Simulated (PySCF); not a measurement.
# C8H7N+ (doublet): open-shell or spin-flip excitations

What do calculations give for the open-shell or spin-flip excitations of C8H7N+ (doublet) (`C#Cc1cccc([NH2+])c1`)?

Computed with PySCF 2.14.0 and routines of our own; the level stands in each step. Atoms count from 0.

## 1. The system as given

16 atoms, charge 1, multiplicity 2; geometry from: GFN2-xTB.

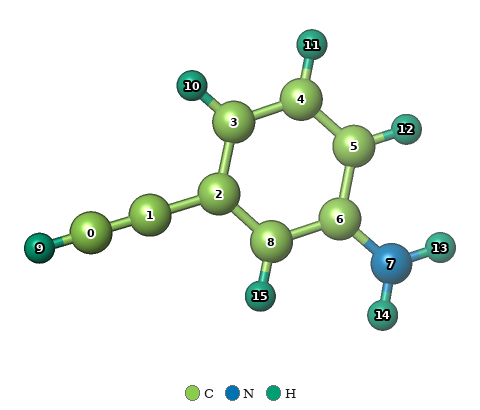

The starting geometry (carbon green, nitrogen blue, hydrogen teal).

## 2. Open-shell or spin-flip excitations: unrestricted TDA CAM-B3LYP/def2-SVP

Job settings and geometry (Å):

```
{"job": {"kind": "uabs", "xc": "CAM-B3LYP", "basis": "def2-SVP", "nstates": 10, "tda": true}, "charge": 1, "multiplicity": 2}
C      3.590926    -0.693988    -0.195863
C      2.431317    -0.373566    -0.118300
C      1.079658     0.013227    -0.027326
C      0.772002     1.385780     0.168685
C     -0.554164     1.803320     0.261230
C     -1.574139     0.888807     0.165176
C     -1.282059    -0.499674    -0.032749
N     -2.281872    -1.375660    -0.126812
C      0.060947    -0.915091    -0.126399
H      4.602615    -0.975410    -0.262911
H      1.580413     2.097732     0.242668
H     -0.776218     2.848817     0.408575
H     -2.605831     1.199279     0.237124
H     -3.244521    -1.076492    -0.060680
H     -2.098290    -2.359352    -0.267073
H      0.291620    -1.958784    -0.276755
```

With the program's defaults for keys left out, this is: unrestricted TDA CAM-B3LYP/def2-SVP, vertical, gas phase, core orbitals frozen in the response.

The run is started by

```bash
> OMP_NUM_THREADS=1 python excited_run.py task.json out
```

The driver reads the jobs from task.json and runs them one after another.

Standard output:

```text
coarse grid: 14096 points
cycle   1  E = -362.8790691529  dE =  2.154e+00  |g| = 2.667e-01  |ddm| = 3.826e+00
cycle   2  E = -362.8930681452  dE = -1.400e-02  |g| = 2.596e-01  |ddm| = 8.900e-01
cycle   3  E = -362.9298954443  dE = -3.683e-02  |g| = 6.513e-02  |ddm| = 3.516e-01
cycle   4  E = -362.9320880767  dE = -2.193e-03  |g| = 3.467e-02  |ddm| = 1.053e-01
cycle   5  E = -362.9328060789  dE = -7.180e-04  |g| = 1.003e-02  |ddm| = 4.249e-02
cycle   6  E = -362.9329395363  dE = -1.335e-04  |g| = 7.084e-03  |ddm| = 1.857e-02
cycle   7  E = -362.9330249020  dE = -8.537e-05  |g| = 3.577e-03  |ddm| = 1.508e-02
cycle   8  E = -362.9330719577  dE = -4.706e-05  |g| = 1.784e-03  |ddm| = 1.504e-02
cycle   9  E = -362.9330835634  dE = -1.161e-05  |g| = 9.219e-04  |ddm| = 7.416e-03
cycle  10  E = -362.9330872531  dE = -3.690e-06  |g| = 5.555e-04  |ddm| = 4.306e-03
final grid: 138264 points
cycle  11  E = -363.0052649236  dE = -3.764e-05  |g| = 2.242e-03  |ddm| = 2.704e-02
cycle  12  E = -363.0052664086  dE = -1.485e-06  |g| = 1.819e-03  |ddm| = 5.437e-03
cycle  13  E = -363.0052679603  dE = -1.552e-06  |g| = 3.707e-04  |ddm| = 1.895e-03
cycle  14  E = -363.0052680876  dE = -1.273e-07  |g| = 2.279e-04  |ddm| = 5.775e-04
cycle  15  E = -363.0052681833  dE = -9.563e-08  |g| = 1.341e-04  |ddm| = 4.812e-04
cycle  16  E = -363.0052682417  dE = -5.846e-08  |g| = 1.083e-04  |ddm| = 3.979e-04
cycle  17  E = -363.0052682994  dE = -5.772e-08  |g| = 6.088e-05  |ddm| = 5.799e-04
cycle  18  E = -363.0052683181  dE = -1.865e-08  |g| = 3.577e-05  |ddm| = 3.483e-04
cycle  19  E = -363.0052683251  dE = -7.004e-09  |g| = 2.158e-05  |ddm| = 2.257e-04
cycle  20  E = -363.0052683271  dE = -2.000e-09  |g| = 1.381e-05  |ddm| = 1.023e-04
cycle  21  E = -363.0052683283  dE = -1.248e-09  |g| = 7.625e-06  |ddm| = 1.003e-04
cycle  22  E = -363.0052683287  dE = -3.790e-10  |g| = 5.203e-06  |ddm| = 5.005e-05
converged SCF energy = -363.0052683287

Static polarisability (au): isotropic 97.667, principal 36.126 90.728 166.148

<S^2> of the reference = 0.7905 (exact 0.7500)

Excitations
state   eV       nm        f      <S^2>   main configurations
  1   1.4038    883.2   0.01406   0.846   Hb->Lb 0.87, H-2b->Lb 0.09
  2   2.5976    477.3   0.00000   0.862   H-1b->Lb 0.96
  3   2.9925    414.3   0.07108   0.957   H-2b->Lb 0.78
  4   3.9087    317.2   0.02572   2.150   Ha->La 0.45, Hb->L+1b 0.28, H-3b->Lb 0.09
  5   4.3446    285.4   0.00901   1.202   H-3b->Lb 0.60, H-1a->La 0.14
  6   4.5420    273.0   0.00000   0.871   H-4b->Lb 0.94
  7   4.7399    261.6   0.00000   2.063   H-2a->La 0.85
  8   5.0024    247.8   0.02307   1.079   H-1a->La 0.50, Ha->L+1a 0.36
  9   5.0077    247.6   0.00045   0.823   H-5b->Lb 0.95
 10   5.0862    243.8   0.04527   2.332   H-1a->L+1a 0.26, Hb->L+2b 0.19, H-3a->La 0.10, Ha->La 0.09
```

It took 75 s on 1 thread of Arm Neoverse V1, shared host; peak memory 0.69 GiB.

In short:

```csv
quantity,value
⟨S²⟩,0.790
```

Löwdin spin populations:

C0 -0.01; C1 0.01; C2 -0.05; C3 0.39; C4 -0.11; C5 0.26; C6 0.08; N7 0.31; C8 0.13; H9 0.00; H10 0.00; H11 0.00; H12 0.00; H13 0.00; H14 0.00; H15 0.00

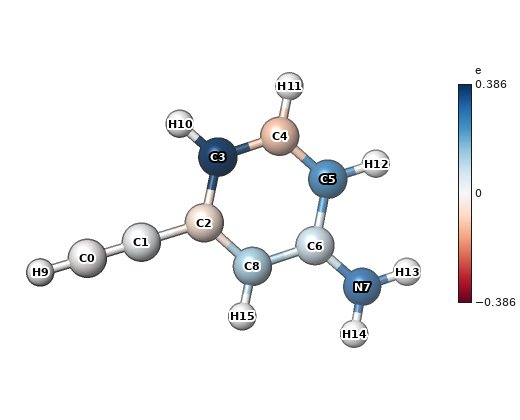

Löwdin spin populations, as colours on the atoms.

## 3. Open-shell or spin-flip excitations: unrestricted TDA CAM-B3LYP/def2-SVP in tetrahydrofuran

The job, as its differences from that of step 2:

```diff
@@ -1,2 +1,2 @@
-{"job": {"kind": "uabs", "xc": "CAM-B3LYP", "basis": "def2-SVP", "nstates": 10, "tda": true}, "charge": 1, "multiplicity": 2}
+{"job": {"kind": "uabs", "xc": "CAM-B3LYP", "basis": "def2-SVP", "nstates": 10, "tda": true, "solvent": "tetrahydrofuran", "pol": false}, "charge": 1, "multiplicity": 2}
 C      3.590926    -0.693988    -0.195863
```

Method: unrestricted TDA CAM-B3LYP/def2-SVP, vertical, IEF-PCM tetrahydrofuran (non-equilibrium linear response), core orbitals frozen in the response.

Standard output:

```text
coarse grid: 14096 points
cycle   1  E = -362.9669827318  dE =  2.066e+00  |g| = 2.488e-01  |ddm| = 3.837e+00
cycle   2  E = -362.9915794949  dE = -2.460e-02  |g| = 1.883e-01  |ddm| = 7.004e-01
cycle   3  E = -363.0093073912  dE = -1.773e-02  |g| = 4.959e-02  |ddm| = 2.331e-01
cycle   4  E = -363.0106507295  dE = -1.343e-03  |g| = 2.995e-02  |ddm| = 8.613e-02
cycle   5  E = -363.0112204002  dE = -5.697e-04  |g| = 8.741e-03  |ddm| = 3.306e-02
cycle   6  E = -363.0113843443  dE = -1.639e-04  |g| = 6.146e-03  |ddm| = 1.999e-02
cycle   7  E = -363.0114905320  dE = -1.062e-04  |g| = 3.331e-03  |ddm| = 1.864e-02
cycle   8  E = -363.0115423859  dE = -5.185e-05  |g| = 1.830e-03  |ddm| = 1.664e-02
cycle   9  E = -363.0115554053  dE = -1.302e-05  |g| = 9.931e-04  |ddm| = 8.070e-03
cycle  10  E = -363.0115601953  dE = -4.790e-06  |g| = 6.009e-04  |ddm| = 4.958e-03
final grid: 138264 points
cycle  11  E = -363.0836716326  dE = -3.825e-05  |g| = 2.287e-03  |ddm| = 2.751e-02
cycle  12  E = -363.0836732045  dE = -1.572e-06  |g| = 1.985e-03  |ddm| = 4.713e-03
cycle  13  E = -363.0836749457  dE = -1.741e-06  |g| = 3.999e-04  |ddm| = 1.677e-03
cycle  14  E = -363.0836751593  dE = -2.136e-07  |g| = 2.513e-04  |ddm| = 6.505e-04
cycle  15  E = -363.0836753452  dE = -1.859e-07  |g| = 1.430e-04  |ddm| = 7.105e-04
cycle  16  E = -363.0836754936  dE = -1.484e-07  |g| = 9.518e-05  |ddm| = 8.883e-04
cycle  17  E = -363.0836755494  dE = -5.588e-08  |g| = 4.638e-05  |ddm| = 6.857e-04
cycle  18  E = -363.0836755576  dE = -8.105e-09  |g| = 3.751e-05  |ddm| = 2.024e-04
cycle  19  E = -363.0836755617  dE = -4.151e-09  |g| = 1.637e-05  |ddm| = 1.618e-04
cycle  20  E = -363.0836755628  dE = -1.092e-09  |g| = 8.817e-06  |ddm| = 9.831e-05
cycle  21  E = -363.0836755630  dE = -1.664e-10  |g| = 3.978e-06  |ddm| = 2.812e-05
converged SCF energy = -363.0836755630

<S^2> of the reference = 0.8011 (exact 0.7500)

Excitations
state   eV       nm        f      <S^2>   main configurations
  1   1.7418    711.8   0.00965   0.835   Hb->Lb 0.88
  2   3.2320    383.6   0.10355   0.945   H-2b->Lb 0.77
  3   3.3397    371.2   0.00000   0.864   H-1b->Lb 0.96
  4   3.9399    314.7   0.01995   2.269   Ha->La 0.42, Hb->L+1b 0.29, H-1a->La 0.08
  5   4.6518    266.5   0.00001   0.853   H-4b->Lb 0.94
  6   4.6689    265.6   0.00069   1.129   H-3b->Lb 0.52, H-1a->La 0.20
  7   4.9391    251.0   0.07333   0.901   H-1a->La 0.27, Ha->La 0.25, Ha->L+1a 0.22, H-3b->Lb 0.17
  8   5.0183    247.1   0.00000   2.165   H-2a->La 0.83
  9   5.1777    239.5   0.00054   0.846   H-5b->Lb 0.94
 10   5.1898    238.9   0.01145   2.425   H-1a->L+1a 0.22, H-3a->La 0.14, Hb->L+2b 0.11, H-2b->L+1b 0.10
```

It took 57 s on 1 thread of Arm Neoverse V1, shared host; peak memory 0.81 GiB.

From this job:

```csv
quantity,value
⟨S²⟩,0.801
```

## 4. Open-shell or spin-flip excitations: unrestricted TDDFT CAM-B3LYP/6-31+G*

The job, as its differences from that of step 3:

```diff
@@ -1,2 +1,2 @@
-{"job": {"kind": "uabs", "xc": "CAM-B3LYP", "basis": "def2-SVP", "nstates": 10, "tda": true, "solvent": "tetrahydrofuran", "pol": false}, "charge": 1, "multiplicity": 2}
+{"job": {"kind": "uabs", "xc": "CAM-B3LYP", "basis": "6-31+G*", "nstates": 15, "tda": false, "scf": {"guess": "vsap", "damp": 0.1, "fallback": true}}, "charge": 1, "multiplicity": 2}
 C      3.590926    -0.693988    -0.195863
```

With the program's defaults for keys left out, this is: unrestricted TDDFT CAM-B3LYP/6-31+G*, vertical, gas phase, core orbitals frozen in the response.

Standard output:

```text
damping 0.10 in the first 6 cycles
final grid: 138264 points
cycle   1  E = -355.1653544702  dE =  6.698e+00  |g| = 3.408e+00  |ddm| = 4.108e+02
cycle   2  E = -323.8830543330  dE =  3.128e+01  |g| = 6.482e+00  |ddm| = 2.953e+02
cycle   3  E = -130.4704701097  dE =  1.934e+02  |g| = 1.281e+01  |ddm| = 1.188e+03
cycle   4  E = -146.1996727716  dE = -1.573e+01  |g| = 1.146e+01  |ddm| = 1.115e+03
cycle   5  E = -83.1918968025  dE =  6.301e+01  |g| = 1.178e+01  |ddm| = 9.566e+02
cycle   6  E = -106.2543684105  dE = -2.306e+01  |g| = 1.232e+01  |ddm| = 9.792e+02
cycle   7  E = 20.1065342491  dE =  1.264e+02  |g| = 1.348e+01  |ddm| = 1.061e+03
cycle   8  E = -270.9845651689  dE = -2.911e+02  |g| = 8.782e+00  |ddm| = 9.710e+02
cycle   9  E = -293.9299024791  dE = -2.295e+01  |g| = 8.034e+00  |ddm| = 2.037e+03
cycle  10  E = -344.5227438500  dE = -5.059e+01  |g| = 4.406e+00  |ddm| = 2.146e+03
cycle  11  E = -341.1601539371  dE =  3.363e+00  |g| = 4.999e+00  |ddm| = 2.307e+02
cycle  12  E = -358.4268762543  dE = -1.727e+01  |g| = 2.754e+00  |ddm| = 2.139e+02
cycle  13  E = -360.2524222477  dE = -1.826e+00  |g| = 1.765e+00  |ddm| = 3.553e+01
cycle  14  E = -362.8482950368  dE = -2.596e+00  |g| = 8.033e-01  |ddm| = 5.984e+01
cycle  15  E = -363.1600542225  dE = -3.118e-01  |g| = 3.577e-01  |ddm| = 4.679e+00
cycle  16  E = -363.2395877546  dE = -7.953e-02  |g| = 1.061e-01  |ddm| = 2.318e+00
cycle  17  E = -363.2491237584  dE = -9.536e-03  |g| = 8.627e-02  |ddm| = 7.259e-01
cycle  18  E = -363.2556938258  dE = -6.570e-03  |g| = 4.427e-02  |ddm| = 2.348e-01
cycle  19  E = -363.2585211645  dE = -2.827e-03  |g| = 3.245e-02  |ddm| = 1.946e-01
cycle  20  E = -363.2613777435  dE = -2.857e-03  |g| = 2.519e-02  |ddm| = 2.071e-01
cycle  21  E = -363.2651876247  dE = -3.810e-03  |g| = 1.311e-02  |ddm| = 5.247e-01
cycle  22  E = -363.2659411741  dE = -7.535e-04  |g| = 1.070e-02  |ddm| = 1.434e-01
cycle  23  E = -363.2666935998  dE = -7.524e-04  |g| = 7.964e-03  |ddm| = 1.531e-01
cycle  24  E = -363.2670883535  dE = -3.948e-04  |g| = 4.916e-03  |ddm| = 1.234e-01
cycle  25  E = -363.2672990944  dE = -2.107e-04  |g| = 3.024e-03  |ddm| = 1.154e-01
cycle  26  E = -363.2673403098  dE = -4.122e-05  |g| = 1.905e-03  |ddm| = 4.229e-02
cycle  27  E = -363.2673486928  dE = -8.383e-06  |g| = 1.375e-03  |ddm| = 2.235e-02
cycle  28  E = -363.2673529416  dE = -4.249e-06  |g| = 6.071e-04  |ddm| = 1.317e-02
cycle  29  E = -363.2673540391  dE = -1.097e-06  |g| = 5.243e-04  |ddm| = 5.019e-03
cycle  30  E = -363.2673546820  dE = -6.430e-07  |g| = 2.616e-04  |ddm| = 4.367e-03
cycle  31  E = -363.2673548756  dE = -1.936e-07  |g| = 1.508e-04  |ddm| = 2.430e-03
cycle  32  E = -363.2673549316  dE = -5.602e-08  |g| = 8.265e-05  |ddm| = 1.193e-03
cycle  33  E = -363.2673549435  dE = -1.188e-08  |g| = 5.886e-05  |ddm| = 6.981e-04
cycle  34  E = -363.2673549515  dE = -8.016e-09  |g| = 3.214e-05  |ddm| = 4.907e-04
cycle  35  E = -363.2673549538  dE = -2.304e-09  |g| = 2.223e-05  |ddm| = 1.890e-04
cycle  36  E = -363.2673549563  dE = -2.460e-09  |g| = 1.824e-05  |ddm| = 1.836e-04
cycle  37  E = -363.2673549569  dE = -6.060e-10  |g| = 1.246e-05  |ddm| = 7.551e-05
converged SCF energy = -363.2673549569

Static polarisability (au): isotropic 104.052, principal 44.455 94.767 172.935

<S^2> of the reference = 0.7891 (exact 0.7500)

Excitations
state   eV       nm        f      <S^2>   main configurations
  1   1.2192   1016.9   0.01248   0.881   Hb->Lb 0.88, H-2b->Lb 0.08
  2   2.5869    479.3   0.00000   0.870   H-1b->Lb 0.96
  3   2.8126    440.8   0.06642   1.010   H-2b->Lb 0.78
  4   3.6138    343.1   0.02090   2.173   Ha->La 0.43, Hb->L+1b 0.26
  5   4.2267    293.3   0.01123   1.129   H-3b->Lb 0.65, H-1a->La 0.12
  6   4.5487    272.6   0.00000   0.957   H-4b->Lb 0.90
  7   4.6834    264.7   0.00000   2.065   H-2a->La 0.78
  8   4.8554    255.4   0.01787   2.440   H-1a->L+1a 0.20, Hb->L+2b 0.11, H-3a->La 0.10, Ha->L+1a 0.09
  9   4.8906    253.5   0.05253   0.944   H-1a->La 0.48, Ha->L+1a 0.14, Ha->La 0.13
 10   5.0144    247.3   0.00034   0.821   H-5b->Lb 0.95
 11   5.1410    241.2   0.08778   1.279   Hb->L+1b 0.26, Ha->La 0.25, Ha->L+1a 0.24
 12   5.3740    230.7   0.06529   2.178   H-1a->L+1a 0.22, H-1b->L+6b 0.20, H-2a->L+5a 0.17
 13   5.4688    226.7   0.00000   1.314   H-1b->L+1b 0.72
 14   5.5119    224.9   0.31572   1.413   H-6b->Lb 0.23, Hb->L+1b 0.18, H-1b->L+6b 0.14, Ha->L+1a 0.09
 15   5.6632    218.9   0.09613   2.100   H-3a->La 0.24, H-2a->L+5a 0.12, Ha->L+1a 0.12, Hb->L+2b 0.10
```

Wall time 2.5 min (1 thread of Arm Neoverse V1, shared host); peak memory 0.85 GiB.

In short:

```csv
quantity,value
⟨S²⟩,0.789
```

## 5. What came out

```
                                                                                                quantity                        value
                   lowest and brightest state of pure spin (step 2, unrestricted TDA CAM-B3LYP/def2-SVP)  1.40 eV; 2.99 eV, f = 0.071
lowest and brightest state of pure spin (step 3, unrestricted TDA CAM-B3LYP/def2-SVP in tetrahydrofuran)  1.74 eV; 3.23 eV, f = 0.104
                  lowest and brightest state of pure spin (step 4, unrestricted TDDFT CAM-B3LYP/6-31+G*)  1.22 eV; 2.81 eV, f = 0.066
```

States whose ⟨S²⟩ lies well above the reference's are mixtures of spin states, an artefact of the unrestricted response, and are left out of the summary. The lowest state of pure spin runs from 1.22 to 1.74 eV over the runs.
